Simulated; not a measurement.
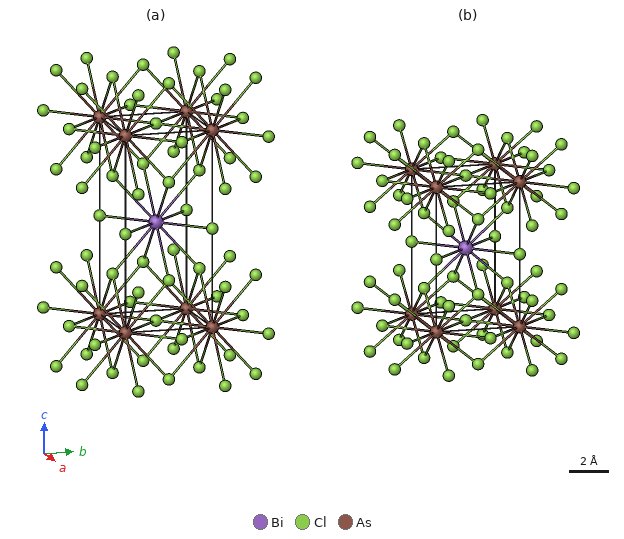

The structure of crystalline BiAsCl₆ (built on the TaNbAl6-123 type type) before (left) and after (right) a relaxation, at one scale.

Style: ball-and-stick. Shown: the cell of the calculation, slightly off an axis.

Method: DFT, PBEsol, plane waves, PAW. Set-up: plane-wave cutoff 420 eV; k-point mesh 4 × 4 × 2; occupations fermi dirac; smearing width 0.03 eV; no spin polarisation; cell and atoms relaxed; force threshold 0.01 eV/Å; at most 120 steps.

> Summarise the run.

After 8 accepted moves (9 points after the start) the energy has fallen by 515 meV per atom. The largest force component goes from 0.28 to 0.00066 eV/Å. Pressure: −9.56 GPa at the start and −0.01 GPa at the end. The SCF was repeated once at an unchanged geometry on a basis and grid sized afresh for the cell, which shifted the energy by 0.4 meV per atom at most. The largest moves relative to the cell, 0.080 Å, are those of Cl atoms. Bi and As stay in place. Cell: a = b 4.692 → 4.502 Å (−4.0 %), c 10.447 → 7.675 Å (−26.5 %). Volume −32.4 %. Among the contacts that change: As–Cl 3.519 → 2.912 Å, Bi–Cl 3.502 → 3.005 Å, As–Cl 3.318 → 3.184 Å, Bi–Cl 3.318 → 3.184 Å. The space group stays P4/mmm (No. 123).

Limits of the set-up: without a dispersion correction the spacing of layers or molecules that only dispersion holds together is unreliable.

The PBEsol relaxation behind this (8 atoms in its input) took 73 s on 4 threads of Intel Xeon at 2.5 GHz (Skylake/Cascade Lake), with a peak memory of 0.68 GiB. Launch command: `dft run input.yaml --threads 4 --pin off --max-ram 4608MiB --backend cpu --events-out ev --progress --plain --runs-dir out`. The host was shared, and the program was a development build.
